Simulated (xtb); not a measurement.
# C2H4SSi (SMILES [SiH3]C1=CS1), run twice

Wanted: the energy of C2H4SSi, GFN2-xTB (ddCOSMO ether, accuracy 3, etemp 500 K).

Program for the calculation: xtb 6.7.1.

2 further runs of the same task are left out: 2 set aside as unsound or not needed.

### Step 1. The molecule

C2H4SSi: 8 atoms, total charge 0, spin state singlet. SMILES: `[SiH3]C1=CS1`. Geometry: optimised at GFN2-xTB.

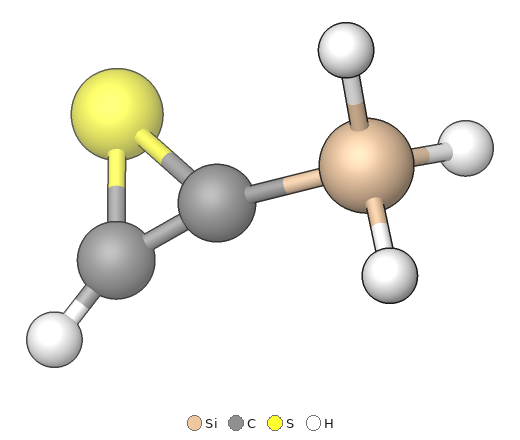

The structure, seen from a chosen angle (silicon light orange, carbon grey, sulfur yellow, hydrogen white).

### Step 2. The input as first written

struc.xyz

```xyz
8
start
Si     0.05168     1.27461    -0.37353
C      0.02317    -0.50539     0.16077
C     -0.29032    -1.75095     0.26530
Q      1.05029    -1.52539     1.42394
H     -1.01210     1.37880    -1.37306
H     -0.21086     2.09977     0.80388
H      1.37126     1.55143    -0.93749
H     -0.89102    -2.58000    -0.02560
```

Launch:

```bash
$ xtb struc.xyz --cosmo ether --iterations 50 --acc 3 --etemp 500 --chrg 0 --sp --gfn 2 --json | tee struc.out
```

Standard output:

```text
* xtb version 6.7.1
########################################################################
[ERROR] Program stopped due to fatal error
-2- reading geometry input 'struc.xyz' failed
-1- Error: Cannot map symbol to atomic number
 --> struc.xyz:6:1
  |
6 | Q      1.05029    -1.52539     1.42394
  | ^ unknown element
  |
########################################################################
```

Standard error:

```text
ERROR STOP
Error termination. Backtrace:
abnormal termination of xtb
```

Wall time 0.069 s (1 thread of Intel Xeon Platinum 8488C (Sapphire Rapids), shared host).

### Step 3. Diagnosis

The input was rejected.

The log says `| ^ unknown element`. The fault: the input names an element that the program doesn't know.

### Step 4. Try two

mol.coord

```
$coord
      0.097661046121      2.408663815709     -0.705869399331  si
      0.043784954308     -0.955048686125      0.303811269056  c
     -0.548625288501     -3.308815957913      0.501344340863  c
      1.984760451433     -2.882569333243      2.690856617900  s
     -1.912591810734      2.605554380634     -2.594707352679  h
     -0.398467650639      3.967990224705      1.519113037064  h
      2.591305845654      2.931777801528     -1.771599344575  h
     -1.683783771564     -4.875493401534     -0.048376988790  h
$end
```

Launch:

```bash
$ xtb mol.coord --gfn 2 --iterations 50 --acc 3 --etemp 500 --cosmo ether --json | tee mol.out
```

Standard output (excerpt; [...] marks lines left out):

```text
* xtb version 6.7.1
[...]
      * Solvation model:               COSMO
        Solvent                        ether
[...]
        Solvent mass                       7.4120E+01 g/mol
[...]
          :  # basis functions                  32          :
[...]
          :  # electrons                        22          :
[...]
          :  Hamiltonian                  GFN2-xTB          :
[...]
          :  net charge                          0          :
          :  unpaired electrons                  0          :
[...]
   *** convergence criteria satisfied after 13 iterations ***
[...]
         ::                     SUMMARY                     ::
         :::::::::::::::::::::::::::::::::::::::::::::::::::::
         :: total energy             -11.215366053350 Eh    ::
         :: total w/o Gsasa/hb       -11.201803123291 Eh    ::
         :: gradient norm              0.011034260453 Eh/a0 ::
         :: HOMO-LUMO gap              2.339777313092 eV    ::
         ::.................................................::
         :: SCC energy               -11.356458450406 Eh    ::
         :: -> isotropic ES            0.022670145747 Eh    ::
         :: -> anisotropic ES         -0.001315301147 Eh    ::
         :: -> anisotropic XC          0.010659439867 Eh    ::
         :: -> dispersion             -0.005112684086 Eh    ::
         :: -> Gsolv                  -0.019076860998 Eh    ::
         ::    -> Gelec               -0.005513930939 Eh    ::
         ::    -> Gsasa               -0.013562930059 Eh    ::
         ::    -> Ghb                  0.000000000000 Eh    ::
         ::    -> Gshift               0.000000000000 Eh    ::
[...]
        11        2.0000           -0.3483943              -9.4803 (HOMO)
        12                         -0.2624091              -7.1405 (LUMO)
[...]
molecular dipole:
                 x           y           z       tot (Debye)
 q only:       -0.803       0.992      -1.050
   full:       -0.920       0.730      -1.075       4.047
molecular quadrupole (traceless):
[...]
          | TOTAL ENERGY              -11.215366053350 Eh   |
          | GRADIENT NORM               0.011034260453 Eh/α |
          | HOMO-LUMO GAP               2.339777313092 eV   |
           -------------------------------------------------
[...]
```

Standard error:

```text
normal termination of xtb
```

Run time: 0.14 s. Hardware: 1 thread of Intel Xeon Platinum 8488C (Sapphire Rapids), shared host.

### Step 5. Outcome

Level: GFN2-xTB (ddCOSMO ether, accuracy 3, etemp 500 K).

| quantity | value |
| --- | --- |
| total energy | -11.21537 Eh |
| dipole moment | 4.05 D |
| HOMO energy | -9.48 eV |
| LUMO energy | -7.14 eV |
| HOMO–LUMO gap | 2.34 eV |
| dispersion energy | -13.42 kJ/mol |
| solvent term in the energy | -50.1 kJ/mol |
| mean polarisability (D4 model) | 69.5 bohr³ |

In words: The accuracy setting is loose, so the last digits carry no meaning.
